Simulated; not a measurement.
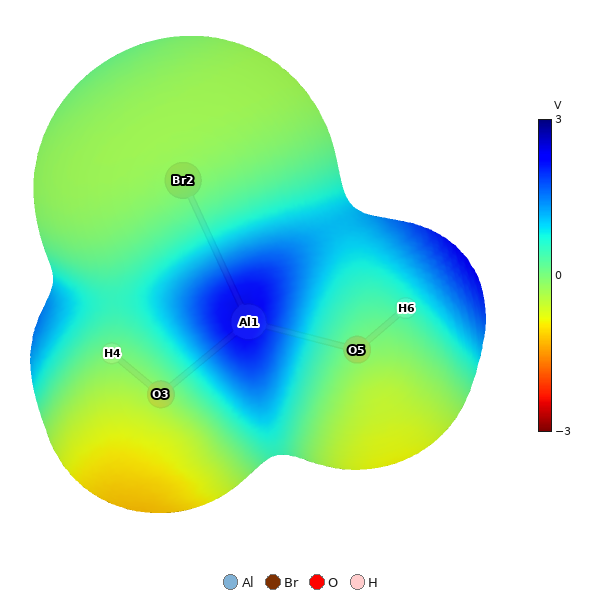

The picture shows: AlBrH2O2. The molecular electrostatic potential painted on the density surface at 0.001 e/bohr³, seen across its widest extent; red is negative and blue positive.

Not at a stationary point (largest force 1.1 eV/Å).

These are results of UKS PBE/def2-SVPD, not measurements.

| atom | x (Å) | y (Å) | z (Å) |
| --- | --- | --- | --- |
| Al | -0.0579 | 0.0382 | 0.0494 |
| Br | 1.9440 | -1.0766 | -0.5648 |
| O | -0.9664 | 0.1211 | -1.4069 |
| H | -0.3566 | -0.3226 | -2.0270 |
| O | -0.5440 | 0.6449 | 1.5690 |
| H | -0.0190 | 0.5951 | 2.3801 |

Which sites attract a positive test charge, and which a negative one?

A positive charge is drawn to the negative regions and a negative charge to the positive ones. The most negative region (about −1.2 V, or −28 kcal/mol for a unit charge) lies over O3, the most positive (about +2.4 V, or +55 kcal/mol for a unit charge) over Al1. O3 is a likely acceptor of a hydrogen bond.

Run time: the PBE/def2-SVPD relaxation behind this (6 atoms in its input) took 28 s on 4 threads of Arm Neoverse N1, with a peak memory of 0.22 GiB. The host was shared, and the program was a development build.
